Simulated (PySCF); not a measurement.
## Run report: Th⁵¹⁺, atomic calculation

System: Th⁵¹⁺, configuration 1s2 2s2 2p6 3s2 3p6 3d10 4s2 4p6 4d3, multiplicity 4.
Method: unrestricted r2SCAN, even-tempered 18s14p8d4f3g, spin-free X2C-1e, Gaussian nucleus (PySCF).

**Results in brief**

- outcome: converged
- total energy: −24557.4622 hartree
- ⟨S²⟩: 3.750
- ⟨L²⟩: 12.00
- SCF iterations: 4
- hardware: 1 CPU thread, shared host
- CPU time: 4.1 s (integrals apart)

**Remarks**

Radii and densities are those of the two-component orbitals, without the picture-change correction, so the innermost s shells come out slightly too small (about 1 % for 1s near Z = 40, more for heavier atoms).

**The input**
```python
from pyscf import gto, scf, dft, mp, cc
mol = gto.M(atom="Th 0 0 0", charge=51, spin=3, symmetry="D2h",
            basis=gto.etbs([(0, 18, 6.6, 2.5), (1, 14, 8.6, 2.5), (2, 8, 8.6, 2.5), (3, 4, 37, 2.7), (4, 3, 55, 2.7)]),
            nucmod="G")
mf = dft.UKS(mol, xc="R2SCAN").sfx2c1e()
mf.irrep_nelec = {'Ag': (6, 6), 'B1g': (2, 1), 'B2g': (2, 1), 'B3g': (2, 1), 'B1u': (3, 3), 'B2u': (3, 3), 'B3u': (3, 3)}
mf.kernel()
```

The script is an equivalent of what the driver set up; the driver started from orbitals of its own, so the log can be shorter than this script's would be, and it computed the properties (radii, ⟨L²⟩, response) afterwards. It held the occupations shell by shell, which the script's counts by irreducible representation don't always enforce.

**Log (extracts)**
```
damping factor = 0
level_shift factor = 0
DIIS = <class 'pyscf.scf.diis.CDIIS'>
diis_start_cycle = 1
diis_space = 10
diis_damp = 0
SCF conv_tol = 1e-09
SCF conv_tol_grad = None
number electrons alpha = 21  beta = 18
XC functionals = R2SCAN
    J. W. Furness, A. D. Kaplan, J. Ning, J. P. Perdew, and J. Sun.,  J. Phys. Chem. Lett. 11, 8208-8215 (2020)
    J. W. Furness, A. D. Kaplan, J. Ning, J. P. Perdew, and J. Sun.,  J. Phys. Chem. Lett. 11, 9248-9248 (2020)
    J. W. Furness, A. D. Kaplan, J. Ning, J. P. Perdew, and J. Sun.,  J. Phys. Chem. Lett. 11, 8208-8215 (2020)
    J. W. Furness, A. D. Kaplan, J. Ning, J. P. Perdew, and J. Sun.,  J. Phys. Chem. Lett. 11, 9248-9248 (2020)
cycle= 1 E= -24557.4622372634  delta_E= -0.0188  |g|= 0.0398  |ddm|= 0.0461
cycle= 2 E= -24557.4622406532  delta_E= -3.39e-06  |g|= 0.00262  |ddm|= 0.000787
cycle= 3 E= -24557.462240687  delta_E= -3.38e-08  |g|= 0.000411  |ddm|= 0.000111
cycle= 4 E= -24557.4622406878  delta_E= -7.64e-10  |g|= 5.12e-06  |ddm|= 1.48e-05
converged SCF energy = -24557.4622406878  <S^2> = 3.7501053  2S+1 = 4.0000527
```

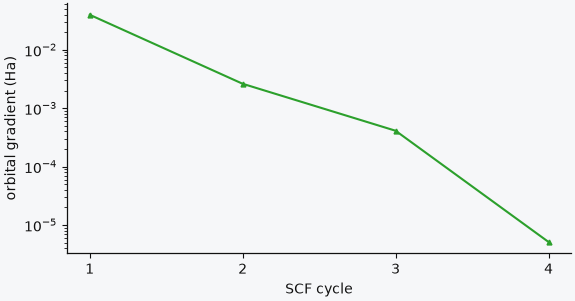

Figure 1. Convergence: orbital gradient against the SCF cycle. The residual falls at every step. It goes from 0.040 to 5.1×10⁻⁶ in 4 steps.

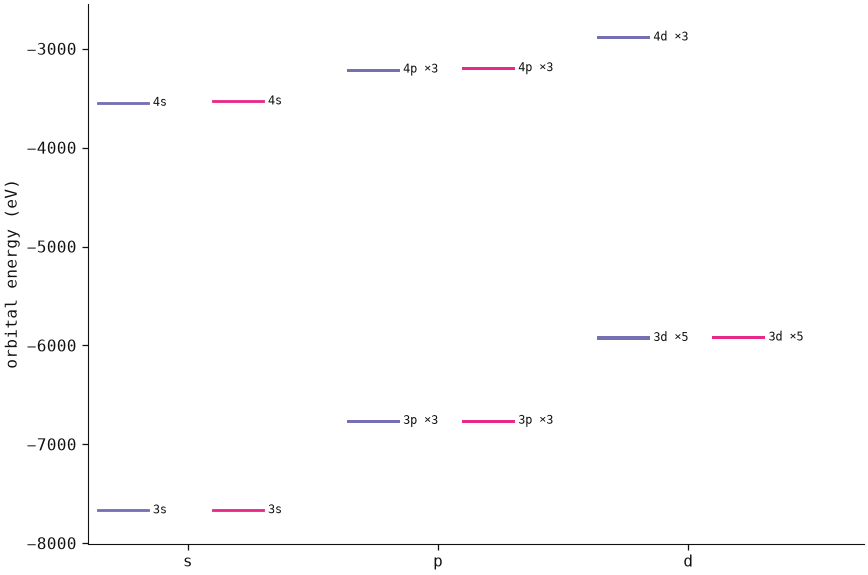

Figure 2. Orbital energies of the mean field, from the top down to −7668 eV, by angular momentum, α spin at the left of each column and β at the right; ×n counts the orbitals under one label. The highest filled orbital is 4d α at −2880 eV, the lowest empty one d α at −2873 eV.

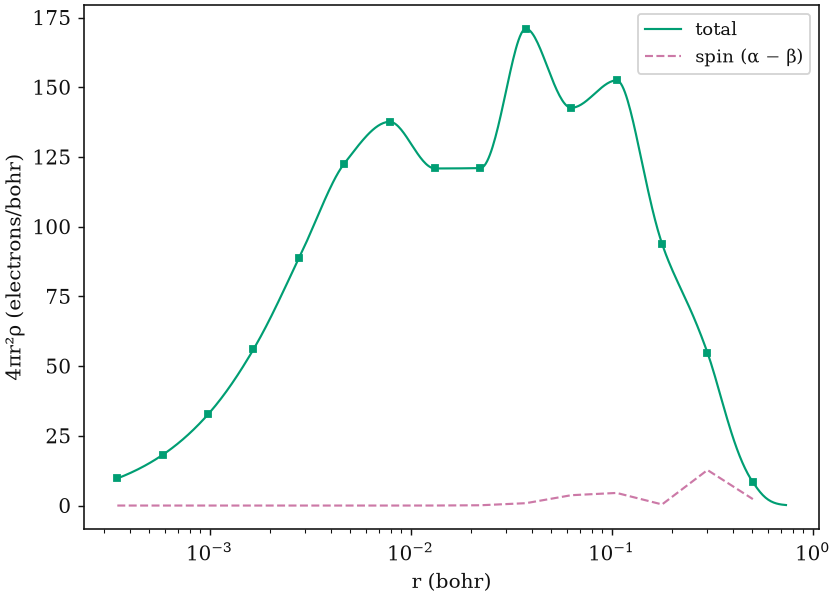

Figure 3. Spherically averaged radial density 4πr²ρ of the mean field and its spin part; markers are the stored points, which are sparse, and the line is a monotone interpolation between them. The largest stored value is 171 electrons/bohr at r = 0.037 bohr. Root-mean-square radii of the shells: 3d 0.151, 3s 0.161, 3p 0.165, 4s 0.324, 4d 0.340, 4p 0.342 bohr.
